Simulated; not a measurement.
Run report: CH₇BFNOSi, nudged elastic band (part 1 of 2)

System: CH₇BFNOSi.
Method: RKS revPBE/6-31G.

It belongs to a series of runs on one base structure; here: band between the two ends.

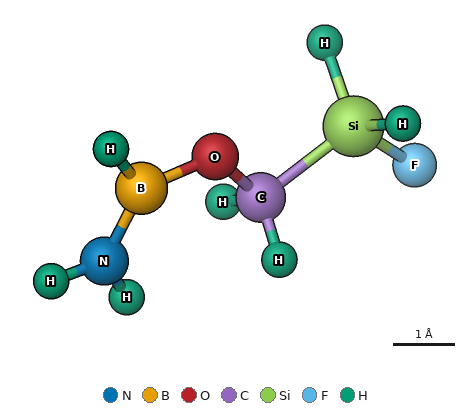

Fig. 1: The input geometry (ball-and-stick view, seen at a tilt).

**Key numbers**

```json
{"quantity": "outcome", "value": "converged"}
{"quantity": "highest image above the start", "value": "0.342 eV"}
{"quantity": "highest image above the end", "value": "0.409 eV"}
{"quantity": "hardware", "value": "1 thread of an x86-64 CPU, shared host"}
{"quantity": "wall time", "value": "6.1 min"}
{"quantity": "peak memory", "value": "0.25 GiB"}
```

**Remarks**

Whether the highest image is a saddle point, and of what order, was not checked.

**Input**
```yaml
crystal:
  periodic: [false, false, false]
  atoms:
    - { symbol: "N", position_ang: [-0.457585, -2.437905, 0.227474] }
    - { symbol: B, position_ang: [-0.086184, -1.44094, 1.165915] }
    - { symbol: O, position_ang: [0.130353, -0.084906, 0.83058] }
    - { symbol: C, position_ang: [-0.014803, 0.416218, -0.55426] }
    - { symbol: Si, position_ang: [0.410389, 2.291444, -0.359775] }
    - { symbol: F, position_ang: [0.290653, 3.054131, -1.907478] }
    - { symbol: H, position_ang: [-0.60395, -2.279865, -0.767486] }
    - { symbol: H, position_ang: [-0.600925, -3.400173, 0.521498] }
    - { symbol: H, position_ang: [0.066373, -1.711619, 2.325755] }
    - { symbol: H, position_ang: [0.687199, -0.095565, -1.23992] }
    - { symbol: H, position_ang: [-1.045517, 0.264641, -0.927691] }
    - { symbol: H, position_ang: [-0.586878, 2.946616, 0.567707] }
    - { symbol: H, position_ang: [1.831174, 2.443123, 0.132581] }
basis:
  gaussian: { orbitals: "6-31G" }
hamiltonian:
  xc: revpbe
neb:
  order_check: false
  images: 9
  f_tol: 0.05
  max_iterations: 33
  final_atoms:
    - { symbol: "N", position_ang: [0.06451485, -2.51232073, 1.11955895] }
    - { symbol: B, position_ang: [-0.52720495, -1.44906418, 0.4001779] }
    - { symbol: O, position_ang: [0.32498704, -0.56022685, -0.29502154] }
    - { symbol: C, position_ang: [-0.208198, 0.58209442, -1.05917823] }
    - { symbol: Si, position_ang: [0.54834789, 2.13327139, -0.18193294] }
    - { symbol: F, position_ang: [0.00829459, 3.57732483, -0.96650747] }
    - { symbol: H, position_ang: [1.07161734, -2.65809484, 1.15169768] }
    - { symbol: H, position_ang: [-0.48764018, -3.19035198, 1.63515805] }
    - { symbol: H, position_ang: [-1.72510677, -1.30263546, 0.3762082] }
    - { symbol: H, position_ang: [0.13320354, 0.49149878, -2.1042516] }
    - { symbol: H, position_ang: [-1.31392518, 0.59504232, -1.05041707] }
    - { symbol: H, position_ang: [0.07331438, 2.16568142, 1.25476697] }
    - { symbol: H, position_ang: [2.05809445, 2.09298088, -0.26535888] }
  initial_path:
    images:
      - { positions_ang: [[-0.457585, -2.437905, 0.227474], [-0.086184, -1.44094, 1.165915], [0.130353, -0.084906, 0.83058], [-0.014803, 0.416218, -0.55426], [0.410389, 2.291444, -0.359775], [0.290653, 3.054131, -1.907478], [-0.60395, -2.279865, -0.767486], [-0.600925, -3.400173, 0.521498], [0.066373, -1.711619, 2.325755], [0.687199, -0.095565, -1.23992], [-1.045517, 0.264641, -0.927691], [-0.586878, 2.946616, 0.567707], [1.831174, 2.443123, 0.132581]] }
      - { positions_ang: [[-0.34786381, -2.50994235, 0.26655655], [-0.12502869, -1.43300346, 1.12338983], [0.21291412, -0.11897447, 0.77837987], [0.00435174, 0.42756876, -0.5440631], [0.42133489, 2.29172642, -0.35547152], [0.20836242, 3.07593825, -1.85836485], [-0.50043556, -2.36705572, -0.7391867], [-0.61327954, -3.40030669, 0.57207407], [-0.18307292, -1.61784931, 2.21390556], [0.64256715, -0.04958173, -1.27384496], [-1.05558325, 0.28831329, -0.85506644], [-0.48727229, 2.92933304, 0.6372612], [1.84330474, 2.44903396, 0.0493305]] }
      - { positions_ang: [[-0.23814263, -2.5819797, 0.30563911], [-0.16387338, -1.42506692, 1.08086466], [0.29547524, -0.15304295, 0.72617973], [0.02350647, 0.43891952, -0.53386621], [0.43228078, 2.29200884, -0.35116804], [0.12607184, 3.0977455, -1.8092517], [-0.39692112, -2.45424644, -0.71088741], [-0.62563408, -3.40044038, 0.62265014], [-0.43251884, -1.52407962, 2.10205611], [0.59793531, -0.00359845, -1.30776991], [-1.0656495, 0.31198559, -0.78244189], [-0.38766657, 2.91205008, 0.7068154], [1.85543548, 2.45494492, -0.03392]] }
      - { positions_ang: [[-0.12842144, -2.65401705, 0.34472166], [-0.20271807, -1.41713038, 1.03833949], [0.37803636, -0.18711142, 0.6739796], [0.04266121, 0.45027028, -0.52366931], [0.44322667, 2.29229126, -0.34686457], [0.04378127, 3.11955275, -1.76013855], [-0.29340668, -2.54143716, -0.68258811], [-0.63798862, -3.40057407, 0.67322621], [-0.68196476, -1.43030993, 1.99020667], [0.55330346, 0.04238482, -1.34169487], [-1.07571575, 0.33565788, -0.70981733], [-0.28806086, 2.89476712, 0.7763696], [1.86756621, 2.46085589, -0.1171705]] }
      - { positions_ang: [[-0.01870025, -2.7260544, 0.38380422], [-0.24156276, -1.40919384, 0.99581432], [0.46059748, -0.22117989, 0.62177946], [0.06181594, 0.46162104, -0.51347242], [0.45417256, 2.29257368, -0.34256109], [-0.03850931, 3.14136001, -1.7110254], [-0.18989224, -2.62862788, -0.65428882], [-0.65034316, -3.40070776, 0.72380229], [-0.93141067, -1.33654023, 1.87835723], [0.50867161, 0.08836809, -1.37561982], [-1.08578201, 0.35933018, -0.63719277], [-0.18845515, 2.87748417, 0.8459238], [1.87969695, 2.46676685, -0.200421]] }
      - { positions_ang: [[0.09102094, -2.79809175, 0.42288677], [-0.28040745, -1.4012573, 0.95328915], [0.5431586, -0.25524837, 0.56957933], [0.08097068, 0.4729718, -0.50327552], [0.46511846, 2.2928561, -0.33825761], [-0.12079989, 3.16316726, -1.66191225], [-0.08637779, -2.7158186, -0.62598952], [-0.66269771, -3.40084145, 0.77437836], [-1.18085659, -1.24277054, 1.76650778], [0.46403976, 0.13435137, -1.40954478], [-1.09584826, 0.38300247, -0.56456822], [-0.08884943, 2.86020121, 0.915478], [1.89182769, 2.47267781, -0.2836715]] }
      - { positions_ang: [[0.08571972, -2.74093755, 0.56222121], [-0.32976695, -1.41081868, 0.8426669], [0.49952429, -0.31624406, 0.39665915], [0.02313694, 0.49479632, -0.61445607], [0.48176434, 2.26093916, -0.30699268], [-0.09498099, 3.24599877, -1.52283129], [0.14522123, -2.70427385, -0.27045208], [-0.6276862, -3.35874355, 0.9465343], [-1.28970663, -1.25474352, 1.48844787], [0.39787252, 0.20578085, -1.54848614], [-1.13946364, 0.42541044, -0.66173799], [-0.05641667, 2.72129725, 0.98333579], [1.92508104, 2.39673843, -0.28000897]] }
      - { positions_ang: [[0.0804185, -2.68378334, 0.70155564], [-0.37912645, -1.42038005, 0.73204465], [0.45588998, -0.37723976, 0.22373898], [-0.03469679, 0.51662084, -0.72563661], [0.49841023, 2.22902222, -0.27572774], [-0.0691621, 3.32883028, -1.38375034], [0.37682026, -2.69272909, 0.08508536], [-0.5926747, -3.31664566, 1.11869023], [-1.39855666, -1.26671651, 1.21038795], [0.33170527, 0.27721033, -1.68742751], [-1.18307902, 0.46781841, -0.75890776], [-0.02398391, 2.58239329, 1.05119358], [1.95833439, 2.32079904, -0.27634645]] }
      - { positions_ang: [[0.07511728, -2.62662914, 0.84089008], [-0.42848595, -1.42994143, 0.6214224], [0.41225567, -0.43823546, 0.05081881], [-0.09253053, 0.53844537, -0.83681715], [0.51505612, 2.19710527, -0.24446281], [-0.0433432, 3.4116618, -1.24466938], [0.60841929, -2.68118434, 0.4406228], [-0.55766319, -3.27454777, 1.29084617], [-1.5074067, -1.27868949, 0.93232803], [0.26553803, 0.34863982, -1.82636887], [-1.22669441, 0.51022638, -0.85607753], [0.00844885, 2.44348934, 1.11905138], [1.99158774, 2.24485965, -0.27268393]] }
      - { positions_ang: [[0.06981607, -2.56947494, 0.98022452], [-0.47784545, -1.4395028, 0.51080015], [0.36862135, -0.49923115, -0.12210136], [-0.15036427, 0.56026989, -0.94799769], [0.53170201, 2.16518833, -0.21319788], [-0.0175243, 3.49449331, -1.10558843], [0.84001831, -2.66963959, 0.79616024], [-0.52265168, -3.23244987, 1.46300211], [-1.61625674, -1.29066247, 0.65426811], [0.19937078, 0.4200693, -1.96531024], [-1.27030979, 0.55263435, -0.9532473], [0.04088161, 2.30458538, 1.18690917], [2.0248411, 2.16892027, -0.26902141]] }
      - { positions_ang: [[0.06451485, -2.51232073, 1.11955895], [-0.52720495, -1.44906418, 0.4001779], [0.32498704, -0.56022685, -0.29502154], [-0.208198, 0.58209442, -1.05917823], [0.54834789, 2.13327139, -0.18193294], [0.00829459, 3.57732483, -0.96650747], [1.07161734, -2.65809484, 1.15169768], [-0.48764018, -3.19035198, 1.63515805], [-1.72510677, -1.30263546, 0.3762082], [0.13320354, 0.49149878, -2.1042516], [-1.31392518, 0.59504232, -1.05041707], [0.07331438, 2.16568142, 1.25476697], [2.05809445, 2.09298088, -0.26535888]] }
```

Launch command:
```bash
dft run input.yaml --threads 1 --pin off --max-ram 2048MiB --backend cpu --events-out ev --progress --plain --runs-dir out
```

**Log**
```
Engine: dft, x86_64-unknown-linux-gnu
Functional definition: revPBE
  parameter kappa = 1.245
  parameter beta = 0.06672455060314922
  exchange = pbe_x(kappa = kappa, mu = beta*pi^2/3)
  correlation = pbe_c(beta = beta)
985 factors; integrals over basis functions are off by at most 2.3e-4 eV
mean field evaluation 1: about -15944.2927 eV, gradient 7.1e1 eV
mean field evaluation 2: about -15921.0050 eV, gradient 1.3e2 eV
mean field evaluation 4: about -15954.2478 eV, gradient 8.7e0 eV
mean field evaluation 8: about -15954.3929 eV, gradient 2.8e-1 eV
mean field evaluation 16: about -15954.3931 eV, gradient 3.3e-5 eV
mean field -15954.39311151 eV, -586.3131325718 hartree, gradient 3.3e-5 eV, S^2 0.000000; 0 other end points of the search recorded, 0 dependent functions left out
the calculation of the forces begins
reference -15954.39316132 eV, -586.3131344026 hartree; 28, 28 occupied and 44, 44 virtual orbitals, 985 factors
985 factors; integrals over basis functions are off by at most 2.1e-4 eV
mean field evaluation 32: about -15954.4609 eV, gradient 2.8e-5 eV
mean field -15954.46091139 eV, -586.3156241717 hartree, gradient 2.8e-5 eV, S^2 0.000000; 0 other end points of the search recorded, 0 dependent functions left out
[... from here on the field's lines of each further geometry are left out, up to the last ...]
NEB iter   1: max|band force component| = 4.388e1 eV/Å  barrier→ = 7.4647 eV  barrier← = 7.5325 eV  Δτ_max = 0.2000 Å  (289 SCF iters)
NEB iter   2: max|band force component| = 3.483e0 eV/Å  barrier→ = 1.0988 eV  barrier← = 1.1666 eV  Δτ_max = 0.1999 Å  (265 SCF iters)
NEB iter   3: max|band force component| = 1.287e0 eV/Å  barrier→ = 0.5858 eV  barrier← = 0.6536 eV  Δτ_max = 0.1997 Å  (255 SCF iters)
NEB iter   4: max|band force component| = 1.506e0 eV/Å  barrier→ = 0.4183 eV  barrier← = 0.4861 eV  Δτ_max = 0.1015 Å  (270 SCF iters)
NEB iter   5: max|band force component| = 6.440e-1 eV/Å  barrier→ = 0.3504 eV  barrier← = 0.4182 eV  Δτ_max = 0.0790 Å  (253 SCF iters)
NEB iter   6: max|band force component| = 4.416e-1 eV/Å  barrier→ = 0.3451 eV  barrier← = 0.4129 eV  CI = image 4  Δτ_max = 0.1039 Å  (253 SCF iters)
NEB iter   7: max|band force component| = 3.239e-1 eV/Å  barrier→ = 0.3523 eV  barrier← = 0.4201 eV  CI = image 4  Δτ_max = 0.0531 Å  (249 SCF iters)
NEB iter   8: max|band force component| = 1.276e-1 eV/Å  barrier→ = 0.3517 eV  barrier← = 0.4195 eV  CI = image 4  Δτ_max = 0.1090 Å  (255 SCF iters)
NEB iter   9: max|band force component| = 1.273e-1 eV/Å  barrier→ = 0.3511 eV  barrier← = 0.4189 eV  CI = image 4  Δτ_max = 0.0485 Å  (252 SCF iters)
NEB iter  10: max|band force component| = 9.398e-2 eV/Å  barrier→ = 0.3503 eV  barrier← = 0.4181 eV  CI = image 4  Δτ_max = 0.0747 Å  (238 SCF iters)
NEB iter  11: max|band force component| = 8.809e-2 eV/Å  barrier→ = 0.3489 eV  barrier← = 0.4167 eV  CI = image 4  Δτ_max = 0.1064 Å  (247 SCF iters)
NEB iter  12: max|band force component| = 1.844e-1 eV/Å  barrier→ = 0.3476 eV  barrier← = 0.4154 eV  CI = image 4  Δτ_max = 0.0535 Å  (243 SCF iters)
NEB iter  13: max|band force component| = 2.112e-1 eV/Å  barrier→ = 0.3452 eV  barrier← = 0.4130 eV  CI = image 4  Δτ_max = 0.0267 Å  (246 SCF iters)
NEB iter  14: max|band force component| = 1.055e-1 eV/Å  barrier→ = 0.3445 eV  barrier← = 0.4123 eV  CI = image 4  Δτ_max = 0.0267 Å  (250 SCF iters)
NEB iter  15: max|band force component| = 8.614e-2 eV/Å  barrier→ = 0.3437 eV  barrier← = 0.4115 eV  CI = image 4  Δτ_max = 0.0267 Å  (237 SCF iters)
NEB iter  16: max|band force component| = 3.158e-2 eV/Å  barrier→ = 0.3429 eV  barrier← = 0.4107 eV  CI = image 4  Δτ_max = 0.0483 Å  (242 SCF iters)
the calculation of the forces begins
reference -15954.45070191 eV, -586.3152489800 hartree; 28, 28 occupied and 44, 44 virtual orbitals, 985 factors
985 factors; integrals over basis functions are off by at most 2.0e-4 eV
mean field evaluation 1280: about -15954.0516 eV, gradient 2.3e-4 eV
mean field -15954.05161613 eV, -586.3005828481 hartree, gradient 1.1e-5 eV, S^2 0.000000; 1 other end points of the search recorded, 0 dependent functions left out
the calculation of the forces begins
reference -15954.05166610 eV, -586.3005846847 hartree; 28, 28 occupied and 44, 44 virtual orbitals, 985 factors
NEB iter  17: max|band force component| = 3.958e-2 eV/Å  barrier→ = 0.3415 eV  barrier← = 0.4093 eV  CI = image 4  Δτ_max = 0.0000 Å  (271 SCF iters)
```

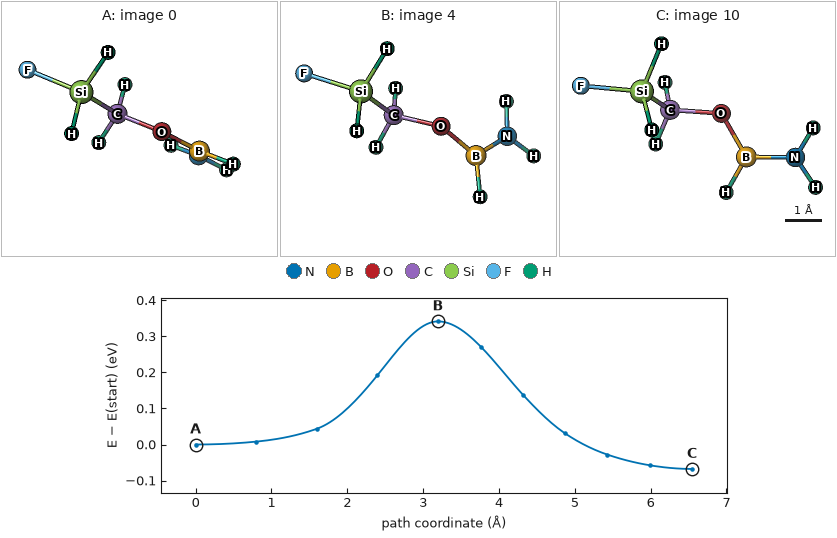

Fig. 2: Images of the last band (counted from 0; ball-and-stick, seen at a tilt) above the energy along the path; the line is a cubic interpolation that uses the forces. The highest image is number 4, 0.341 eV above the start and 0.409 eV above the end (the climbing image); the end lies 0.068 eV below the start. The path is 6.54 Å long. The band converged in 17 iterations.
